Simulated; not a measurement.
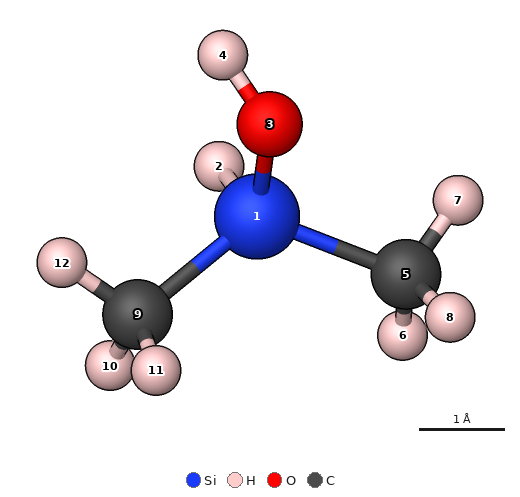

**Figure 1.** The starting structure (ball-and-stick view, seen at a tilt; atoms are numbered from 1 in the order of the input).

# Run report: C₂H₈OSi, molecular dynamics (part 1 of 2)

C₂H₈OSi, computed with RKS B3LYP/6-31G*.

It belongs to a series of runs on one base structure; here: dynamics from the last frame of an earlier run. Figures and captions count atoms from 1; the log counts them from 0 in places.

**The input**
```yaml
crystal:
  periodic: [false, false, false]
  atoms:
    - { symbol: Si, position_ang: [-0.058087, -0.028936, -0.057115] }
    - { symbol: H, position_ang: [-0.078808, -0.134921, 1.434096] }
    - { symbol: O, position_ang: [1.467224, 0.020471, -0.749526] }
    - { symbol: H, position_ang: [2.222777, -0.40709, -0.286615] }
    - { symbol: C, position_ang: [-0.862227, 1.637793, -0.501745] }
    - { symbol: H, position_ang: [-1.886921, 1.666349, -0.032487] }
    - { symbol: H, position_ang: [-0.249502, 2.417308, 0.01457] }
    - { symbol: H, position_ang: [-0.966416, 1.912976, -1.576126] }
    - { symbol: C, position_ang: [-0.777911, -1.668172, -0.737881] }
    - { symbol: H, position_ang: [-1.684895, -1.897214, -0.155339] }
    - { symbol: H, position_ang: [-1.002619, -1.71145, -1.817071] }
    - { symbol: H, position_ang: [-0.079433, -2.501777, -0.504941] }
basis:
  gaussian: { orbitals: "6-31G*" }
hamiltonian:
  xc: b3lyp
md:
  timestep: 0.25
  n_steps: 100
  ensemble: nve
  temperature: 500.0
  initial_velocities: maxwell_boltzmann
  seed: 413897
```

Run as:
```bash
dft run input.yaml --threads 1 --pin off --max-ram 2048MiB --backend cpu --events-out ev --progress --plain --runs-dir out
```

**Output**
```
Engine: dft, aarch64-unknown-linux-gnu
Functional definition: B3LYP
  parameter a0 = 0.2
  parameter ax = 0.72
  parameter ac = 0.81
  exchange = (1 - a0 - ax)*slater_x + ax*b88_x + a0*exact_x
  correlation = (1 - ac)*vwn_rpa_c + ac*lyp_c
912 factors; integrals over basis functions are off by at most 5.9e-4 eV
mean field evaluation 1: about -12119.9336 eV, gradient 7.3e1 eV
mean field evaluation 2: about -12109.6480 eV, gradient 1.0e2 eV
mean field evaluation 4: about -12130.6677 eV, gradient 3.6e0 eV
mean field evaluation 8: about -12130.7011 eV, gradient 6.8e-2 eV
mean field evaluation 16: about -12130.7011 eV, gradient 7.9e-6 eV
mean field -12130.70109712 eV, -445.7950428346 hartree, gradient 7.9e-6 eV, S^2 0.000000; 0 other end points of the search recorded, 0 dependent functions left out
the calculation of the forces begins
reference -12130.70131424 eV, -445.7950508136 hartree; 21, 21 occupied and 59, 59 virtual orbitals, 912 factors
md step     0: t =     0.00 fs  T =   500.0 K  F+E_penalty+E_count = -12130.70109712 eV  E_kin = 0.646300 eV  conserved = -12130.05479713 eV  (26 SCF iters)
these checks for a lower state are left out or cut short: starts, cluster_reference, orbital_swaps, neighbouring_geometries, increment
912 factors; integrals over basis functions are off by at most 5.9e-4 eV
mean field -12130.69794279 eV, -445.7949269153 hartree, gradient 8.3e-6 eV, S^2 0.000000; 0 other end points of the search recorded, 0 dependent functions left out
the calculation of the forces begins
reference -12130.69815998 eV, -445.7949348966 hartree; 21, 21 occupied and 59, 59 virtual orbitals, 912 factors
md step     1: t =     0.25 fs  T =   497.6 K  F+E_penalty+E_count = -12130.69794279 eV  E_kin = 0.643146 eV  conserved = -12130.05479652 eV  (24 SCF iters)
[... from here on the SCF iterations and repeated set-up lines of each step are left out, up to the last step ...]
md step     2: t =     0.50 fs  T =   493.2 K  F+E_penalty+E_count = -12130.69227332 eV  E_kin = 0.637484 eV  conserved = -12130.05478959 eV  (24 SCF iters)
md step     3: t =     0.75 fs  T =   487.0 K  F+E_penalty+E_count = -12130.68421122 eV  E_kin = 0.629435 eV  conserved = -12130.05477651 eV  (24 SCF iters)
md step     4: t =     1.00 fs  T =   479.0 K  F+E_penalty+E_count = -12130.67397371 eV  E_kin = 0.619216 eV  conserved = -12130.05475777 eV  (24 SCF iters)
md step     5: t =     1.25 fs  T =   469.7 K  F+E_penalty+E_count = -12130.66186466 eV  E_kin = 0.607131 eV  conserved = -12130.05473403 eV  (23 SCF iters)
md step     6: t =     1.50 fs  T =   459.2 K  F+E_penalty+E_count = -12130.64826465 eV  E_kin = 0.593559 eV  conserved = -12130.05470590 eV  (23 SCF iters)
md step     7: t =     1.75 fs  T =   447.9 K  F+E_penalty+E_count = -12130.63361822 eV  E_kin = 0.578944 eV  conserved = -12130.05467453 eV  (23 SCF iters)
md step     8: t =     2.00 fs  T =   436.2 K  F+E_penalty+E_count = -12130.61841521 eV  E_kin = 0.563774 eV  conserved = -12130.05464153 eV  (24 SCF iters)
md step     9: t =     2.25 fs  T =   424.4 K  F+E_penalty+E_count = -12130.60316611 eV  E_kin = 0.548557 eV  conserved = -12130.05460873 eV  (23 SCF iters)
md step    10: t =     2.50 fs  T =   413.0 K  F+E_penalty+E_count = -12130.58837261 eV  E_kin = 0.533794 eV  conserved = -12130.05457825 eV  (24 SCF iters)
md step    11: t =     2.75 fs  T =   402.2 K  F+E_penalty+E_count = -12130.57449493 eV  E_kin = 0.519943 eV  conserved = -12130.05455219 eV  (23 SCF iters)
md step    12: t =     3.00 fs  T =   392.5 K  F+E_penalty+E_count = -12130.56191999 eV  E_kin = 0.507388 eV  conserved = -12130.05453229 eV  (23 SCF iters)
md step    13: t =     3.25 fs  T =   384.0 K  F+E_penalty+E_count = -12130.55093505 eV  E_kin = 0.496415 eV  conserved = -12130.05451979 eV  (23 SCF iters)
md step    14: t =     3.50 fs  T =   376.9 K  F+E_penalty+E_count = -12130.54171054 eV  E_kin = 0.487195 eV  conserved = -12130.05451508 eV  (23 SCF iters)
md step    15: t =     3.75 fs  T =   371.2 K  F+E_penalty+E_count = -12130.53429529 eV  E_kin = 0.479778 eV  conserved = -12130.05451763 eV  (23 SCF iters)
md step    16: t =     4.00 fs  T =   366.8 K  F+E_penalty+E_count = -12130.52862480 eV  E_kin = 0.474099 eV  conserved = -12130.05452622 eV  (23 SCF iters)
md step    17: t =     4.25 fs  T =   363.6 K  F+E_penalty+E_count = -12130.52454005 eV  E_kin = 0.470001 eV  conserved = -12130.05453931 eV  (22 SCF iters)
md step    18: t =     4.50 fs  T =   361.5 K  F+E_penalty+E_count = -12130.52181271 eV  E_kin = 0.467257 eV  conserved = -12130.05455534 eV  (22 SCF iters)
md step    19: t =     4.75 fs  T =   360.2 K  F+E_penalty+E_count = -12130.52017080 eV  E_kin = 0.465598 eV  conserved = -12130.05457274 eV  (23 SCF iters)
md step    20: t =     5.00 fs  T =   359.5 K  F+E_penalty+E_count = -12130.51932159 eV  E_kin = 0.464731 eV  conserved = -12130.05459063 eV  (22 SCF iters)
md step    21: t =     5.25 fs  T =   359.2 K  F+E_penalty+E_count = -12130.51896704 eV  E_kin = 0.464359 eV  conserved = -12130.05460844 eV  (23 SCF iters)
md step    22: t =     5.50 fs  T =   359.1 K  F+E_penalty+E_count = -12130.51881379 eV  E_kin = 0.464188 eV  conserved = -12130.05462572 eV  (25 SCF iters)
md step    23: t =     5.75 fs  T =   358.9 K  F+E_penalty+E_count = -12130.51858058 eV  E_kin = 0.463939 eV  conserved = -12130.05464199 eV  (22 SCF iters)
md step    24: t =     6.00 fs  T =   358.5 K  F+E_penalty+E_count = -12130.51800677 eV  E_kin = 0.463350 eV  conserved = -12130.05465644 eV  (22 SCF iters)
md step    25: t =     6.25 fs  T =   357.6 K  F+E_penalty+E_count = -12130.51686581 eV  E_kin = 0.462198 eV  conserved = -12130.05466772 eV  (22 SCF iters)
md step    26: t =     6.50 fs  T =   356.1 K  F+E_penalty+E_count = -12130.51498433 eV  E_kin = 0.460310 eV  conserved = -12130.05467431 eV  (22 SCF iters)
md step    27: t =     6.75 fs  T =   354.0 K  F+E_penalty+E_count = -12130.51226409 eV  E_kin = 0.457589 eV  conserved = -12130.05467526 eV  (23 SCF iters)
md step    28: t =     7.00 fs  T =   351.3 K  F+E_penalty+E_count = -12130.50870032 eV  E_kin = 0.454031 eV  conserved = -12130.05466974 eV  (23 SCF iters)
md step    29: t =     7.25 fs  T =   347.9 K  F+E_penalty+E_count = -12130.50439298 eV  E_kin = 0.449735 eV  conserved = -12130.05465774 eV  (22 SCF iters)
md step    30: t =     7.50 fs  T =   344.2 K  F+E_penalty+E_count = -12130.49954513 eV  E_kin = 0.444905 eV  conserved = -12130.05464023 eV  (22 SCF iters)
md step    31: t =     7.75 fs  T =   340.3 K  F+E_penalty+E_count = -12130.49444766 eV  E_kin = 0.439829 eV  conserved = -12130.05461902 eV  (23 SCF iters)
md step    32: t =     8.00 fs  T =   336.4 K  F+E_penalty+E_count = -12130.48945161 eV  E_kin = 0.434855 eV  conserved = -12130.05459623 eV  (22 SCF iters)
md step    33: t =     8.25 fs  T =   332.9 K  F+E_penalty+E_count = -12130.48493358 eV  E_kin = 0.430359 eV  conserved = -12130.05457429 eV  (22 SCF iters)
md step    34: t =     8.50 fs  T =   330.1 K  F+E_penalty+E_count = -12130.48125767 eV  E_kin = 0.426702 eV  conserved = -12130.05455527 eV  (23 SCF iters)
md step    35: t =     8.75 fs  T =   328.2 K  F+E_penalty+E_count = -12130.47874040 eV  E_kin = 0.424199 eV  conserved = -12130.05454106 eV  (23 SCF iters)
md step    36: t =     9.00 fs  T =   327.3 K  F+E_penalty+E_count = -12130.47762030 eV  E_kin = 0.423087 eV  conserved = -12130.05453302 eV  (22 SCF iters)
md step    37: t =     9.25 fs  T =   327.6 K  F+E_penalty+E_count = -12130.47803520 eV  E_kin = 0.423503 eV  conserved = -12130.05453205 eV  (22 SCF iters)
md step    38: t =     9.50 fs  T =   329.2 K  F+E_penalty+E_count = -12130.48000702 eV  E_kin = 0.425468 eV  conserved = -12130.05453857 eV  (22 SCF iters)
md step    39: t =     9.75 fs  T =   331.8 K  F+E_penalty+E_count = -12130.48343413 eV  E_kin = 0.428882 eV  conserved = -12130.05455260 eV  (23 SCF iters)
md step    40: t =    10.00 fs  T =   335.4 K  F+E_penalty+E_count = -12130.48809099 eV  E_kin = 0.433517 eV  conserved = -12130.05457378 eV  (22 SCF iters)
md step    41: t =    10.25 fs  T =   339.7 K  F+E_penalty+E_count = -12130.49363462 eV  E_kin = 0.439033 eV  conserved = -12130.05460115 eV  (23 SCF iters)
md step    42: t =    10.50 fs  T =   344.3 K  F+E_penalty+E_count = -12130.49961951 eV  E_kin = 0.444986 eV  conserved = -12130.05463347 eV  (23 SCF iters)
md step    43: t =    10.75 fs  T =   348.8 K  F+E_penalty+E_count = -12130.50551993 eV  E_kin = 0.450851 eV  conserved = -12130.05466868 eV  (23 SCF iters)
md step    44: t =    11.00 fs  T =   352.8 K  F+E_penalty+E_count = -12130.51076240 eV  E_kin = 0.456058 eV  conserved = -12130.05470431 eV  (23 SCF iters)
md step    45: t =    11.25 fs  T =   355.9 K  F+E_penalty+E_count = -12130.51476660 eV  E_kin = 0.460029 eV  conserved = -12130.05473744 eV  (26 SCF iters)
md step    46: t =    11.50 fs  T =   357.6 K  F+E_penalty+E_count = -12130.51699414 eV  E_kin = 0.462230 eV  conserved = -12130.05476461 eV  (23 SCF iters)
md step    47: t =    11.75 fs  T =   357.6 K  F+E_penalty+E_count = -12130.51700258 eV  E_kin = 0.462220 eV  conserved = -12130.05478228 eV  (23 SCF iters)
md step    48: t =    12.00 fs  T =   355.6 K  F+E_penalty+E_count = -12130.51449975 eV  E_kin = 0.459712 eV  conserved = -12130.05478761 eV  (23 SCF iters)
md step    49: t =    12.25 fs  T =   351.7 K  F+E_penalty+E_count = -12130.50939055 eV  E_kin = 0.454612 eV  conserved = -12130.05477847 eV  (24 SCF iters)
md step    50: t =    12.50 fs  T =   345.9 K  F+E_penalty+E_count = -12130.50180948 eV  E_kin = 0.447055 eV  conserved = -12130.05475404 eV  (23 SCF iters)
md step    51: t =    12.75 fs  T =   338.4 K  F+E_penalty+E_count = -12130.49213071 eV  E_kin = 0.437415 eV  conserved = -12130.05471558 eV  (24 SCF iters)
md step    52: t =    13.00 fs  T =   329.8 K  F+E_penalty+E_count = -12130.48094830 eV  E_kin = 0.426282 eV  conserved = -12130.05466629 eV  (23 SCF iters)
md step    53: t =    13.25 fs  T =   320.6 K  F+E_penalty+E_count = -12130.46902524 eV  E_kin = 0.414414 eV  conserved = -12130.05461135 eV  (23 SCF iters)
md step    54: t =    13.50 fs  T =   311.5 K  F+E_penalty+E_count = -12130.45721318 eV  E_kin = 0.402656 eV  conserved = -12130.05455706 eV  (24 SCF iters)
md step    55: t =    13.75 fs  T =   303.1 K  F+E_penalty+E_count = -12130.44635278 eV  E_kin = 0.391842 eV  conserved = -12130.05451030 eV  (23 SCF iters)
md step    56: t =    14.00 fs  T =   296.1 K  F+E_penalty+E_count = -12130.43716810 eV  E_kin = 0.382691 eV  conserved = -12130.05447715 eV  (22 SCF iters)
md step    57: t =    14.25 fs  T =   290.7 K  F+E_penalty+E_count = -12130.43017319 eV  E_kin = 0.375711 eV  conserved = -12130.05446189 eV  (22 SCF iters)
md step    58: t =    14.50 fs  T =   287.1 K  F+E_penalty+E_count = -12130.42560672 eV  E_kin = 0.371141 eV  conserved = -12130.05446608 eV  (22 SCF iters)
md step    59: t =    14.75 fs  T =   285.4 K  F+E_penalty+E_count = -12130.42340741 eV  E_kin = 0.368919 eV  conserved = -12130.05448854 eV  (23 SCF iters)
md step    60: t =    15.00 fs  T =   285.2 K  F+E_penalty+E_count = -12130.42323342 eV  E_kin = 0.368708 eV  conserved = -12130.05452555 eV  (23 SCF iters)
md step    61: t =    15.25 fs  T =   286.2 K  F+E_penalty+E_count = -12130.42452163 eV  E_kin = 0.369951 eV  conserved = -12130.05457096 eV  (22 SCF iters)
md step    62: t =    15.50 fs  T =   287.8 K  F+E_penalty+E_count = -12130.42657798 eV  E_kin = 0.371960 eV  conserved = -12130.05461842 eV  (22 SCF iters)
md step    63: t =    15.75 fs  T =   289.4 K  F+E_penalty+E_count = -12130.42867927 eV  E_kin = 0.374018 eV  conserved = -12130.05466128 eV  (22 SCF iters)
md step    64: t =    16.00 fs  T =   290.5 K  F+E_penalty+E_count = -12130.43017490 eV  E_kin = 0.375481 eV  conserved = -12130.05469423 eV  (22 SCF iters)
md step    65: t =    16.25 fs  T =   290.8 K  F+E_penalty+E_count = -12130.43057147 eV  E_kin = 0.375858 eV  conserved = -12130.05471331 eV  (22 SCF iters)
md step    66: t =    16.50 fs  T =   290.0 K  F+E_penalty+E_count = -12130.42959303 eV  E_kin = 0.374876 eV  conserved = -12130.05471670 eV  (22 SCF iters)
md step    67: t =    16.75 fs  T =   288.2 K  F+E_penalty+E_count = -12130.42720991 eV  E_kin = 0.372505 eV  conserved = -12130.05470446 eV  (22 SCF iters)
md step    68: t =    17.00 fs  T =   285.4 K  F+E_penalty+E_count = -12130.42363689 eV  E_kin = 0.368958 eV  conserved = -12130.05467866 eV  (26 SCF iters)
md step    69: t =    17.25 fs  T =   282.1 K  F+E_penalty+E_count = -12130.41930194 eV  E_kin = 0.364659 eV  conserved = -12130.05464265 eV  (22 SCF iters)
md step    70: t =    17.50 fs  T =   278.7 K  F+E_penalty+E_count = -12130.41479256 eV  E_kin = 0.360192 eV  conserved = -12130.05460077 eV  (22 SCF iters)
md step    71: t =    17.75 fs  T =   275.6 K  F+E_penalty+E_count = -12130.41078610 eV  E_kin = 0.356228 eV  conserved = -12130.05455804 eV  (23 SCF iters)
md step    72: t =    18.00 fs  T =   273.4 K  F+E_penalty+E_count = -12130.40797209 eV  E_kin = 0.353453 eV  conserved = -12130.05451929 eV  (23 SCF iters)
md step    73: t =    18.25 fs  T =   272.7 K  F+E_penalty+E_count = -12130.40697586 eV  E_kin = 0.352487 eV  conserved = -12130.05448857 eV  (22 SCF iters)
md step    74: t =    18.50 fs  T =   273.7 K  F+E_penalty+E_count = -12130.40829171 eV  E_kin = 0.353823 eV  conserved = -12130.05446910 eV  (23 SCF iters)
md step    75: t =    18.75 fs  T =   276.8 K  F+E_penalty+E_count = -12130.41223163 eV  E_kin = 0.357769 eV  conserved = -12130.05446301 eV  (23 SCF iters)
md step    76: t =    19.00 fs  T =   281.9 K  F+E_penalty+E_count = -12130.41889398 eV  E_kin = 0.364423 eV  conserved = -12130.05447062 eV  (22 SCF iters)
md step    77: t =    19.25 fs  T =   289.1 K  F+E_penalty+E_count = -12130.42815597 eV  E_kin = 0.373665 eV  conserved = -12130.05449110 eV  (21 SCF iters)
md step    78: t =    19.50 fs  T =   298.0 K  F+E_penalty+E_count = -12130.43968732 eV  E_kin = 0.385165 eV  conserved = -12130.05452219 eV  (21 SCF iters)
md step    79: t =    19.75 fs  T =   308.2 K  F+E_penalty+E_count = -12130.45298411 eV  E_kin = 0.398423 eV  conserved = -12130.05456088 eV  (21 SCF iters)
md step    80: t =    20.00 fs  T =   319.4 K  F+E_penalty+E_count = -12130.46741658 eV  E_kin = 0.412813 eV  conserved = -12130.05460357 eV  (22 SCF iters)
md step    81: t =    20.25 fs  T =   330.8 K  F+E_penalty+E_count = -12130.48228627 eV  E_kin = 0.427640 eV  conserved = -12130.05464655 eV  (23 SCF iters)
md step    82: t =    20.50 fs  T =   342.1 K  F+E_penalty+E_count = -12130.49688561 eV  E_kin = 0.442199 eV  conserved = -12130.05468628 eV  (22 SCF iters)
md step    83: t =    20.75 fs  T =   352.6 K  F+E_penalty+E_count = -12130.51055440 eV  E_kin = 0.455835 eV  conserved = -12130.05471976 eV  (22 SCF iters)
md step    84: t =    21.00 fs  T =   362.0 K  F+E_penalty+E_count = -12130.52272796 eV  E_kin = 0.467983 eV  conserved = -12130.05474498 eV  (22 SCF iters)
md step    85: t =    21.25 fs  T =   370.0 K  F+E_penalty+E_count = -12130.53297180 eV  E_kin = 0.478211 eV  conserved = -12130.05476071 eV  (22 SCF iters)
md step    86: t =    21.50 fs  T =   376.2 K  F+E_penalty+E_count = -12130.54100122 eV  E_kin = 0.486234 eV  conserved = -12130.05476714 eV  (23 SCF iters)
md step    87: t =    21.75 fs  T =   380.6 K  F+E_penalty+E_count = -12130.54668284 eV  E_kin = 0.491918 eV  conserved = -12130.05476514 eV  (24 SCF iters)
md step    88: t =    22.00 fs  T =   383.2 K  F+E_penalty+E_count = -12130.55002093 eV  E_kin = 0.495264 eV  conserved = -12130.05475664 eV  (24 SCF iters)
md step    89: t =    22.25 fs  T =   384.0 K  F+E_penalty+E_count = -12130.55112988 eV  E_kin = 0.496386 eV  conserved = -12130.05474379 eV  (23 SCF iters)
```

The B3LYP/6-31G* dynamics run behind this (12 atoms in its input) took 6.2 min (wall time) on one thread of Arm Neoverse V1, with a peak memory of 0.15 GiB. The host was shared with other jobs. The program was a development build.
